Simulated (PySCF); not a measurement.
CeSe (triplet)

```yaml
atoms:
  - { symbol: Ce, position_ang: [0.0000, 0.0000, -0.8958] }
  - { symbol: Se, position_ang: [0.0000, 0.0000, 1.5682] }
```

Theory: PBE0/x2c-SVPall, spin-free X2C-1e, Gaussian nucleus, at a bond length of 2.464 Å (PySCF).

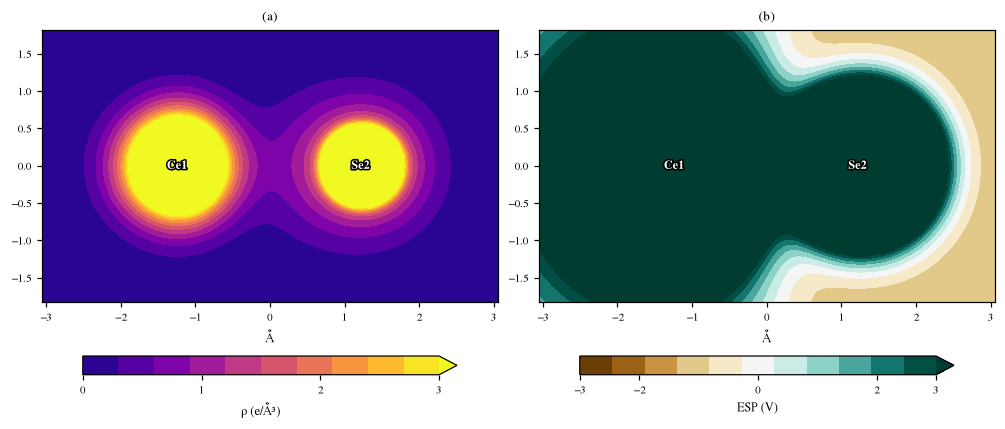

Figure 1. (a) total electron density; (b) electrostatic potential on a plane that holds the molecular axis.

### What do the fields say about this system?

The plane passes through Ce and Se nuclei. Ce–Se (2.46 Å): the density is about 0.71 e/Å³ at the midpoint. In this plane, outside the dense part of the molecule, the potential is most negative (−1.3 V) near Se2.

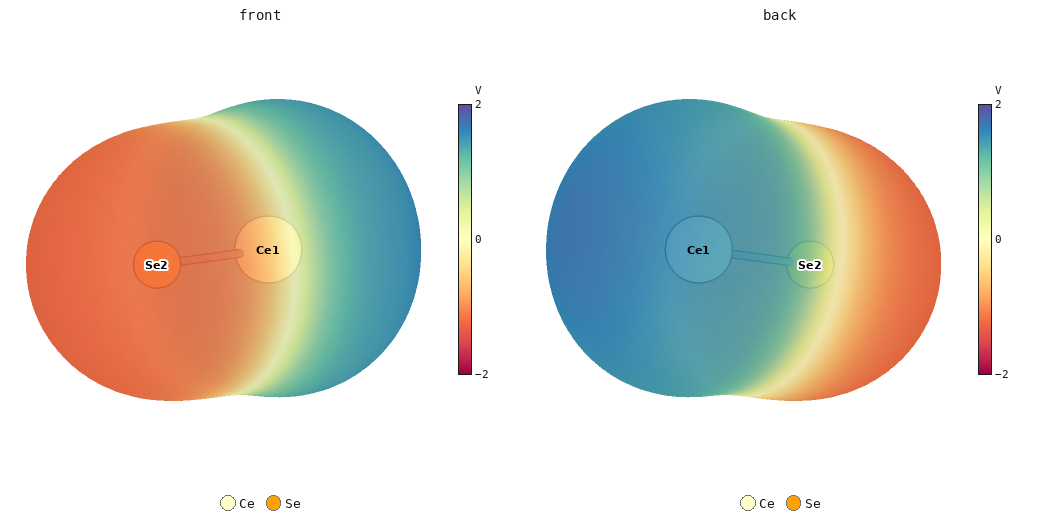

Figure 2. The electrostatic potential painted on the density surface at 0.001 e/bohr³, seen from the front and from behind; red is negative and blue positive.

### Where is the surface potential most negative and most positive?

The most negative region (about −1.2 V, or −28 kcal/mol for a unit charge) lies over Se2, the most positive (about +1.7 V, or +39 kcal/mol for a unit charge) over Ce1.
